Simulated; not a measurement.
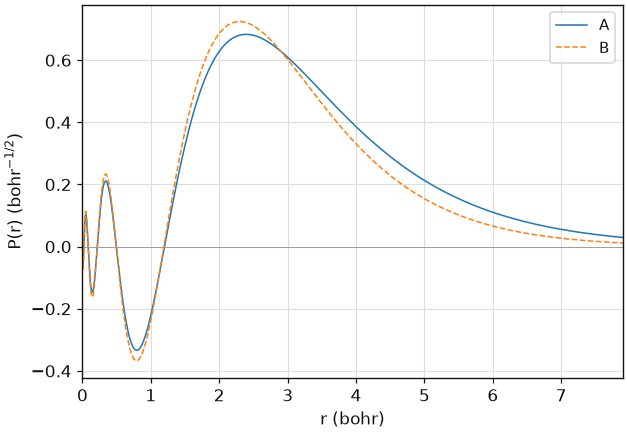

Two charge states of osmium were computed: Os in [Xe] 4f14 5d5 6s2 6p1 (open shells shared over both j by 2j + 1); Os⁺ in [Xe] 4f14 5d4 6s2 6p1 (open shells shared over both j by 2j + 1). Theory: Dirac Kohn-Sham, PBE, spin-unpolarised, spherical densities, finite nucleus (computed with the in-house radial solver).

The plot shows P(r) = r R(r) of the 6s orbital in both runs (large components where relativistic).

### Assign A and B.

A is Os in [Xe] 4f14 5d5 6s2 6p1 (open shells shared over both j by 2j + 1) (⟨r⟩ = 2.82 bohr, eigenvalue −8.08 eV); B is Os⁺ in [Xe] 4f14 5d4 6s2 6p1 (open shells shared over both j by 2j + 1) (⟨r⟩ = 2.61 bohr, eigenvalue −16.2 eV). Fewer electrons screen less, so the orbital shrinks.

Timing: two timed runs behind this took 0.17 s of wall time each, on one thread (processor not recorded).
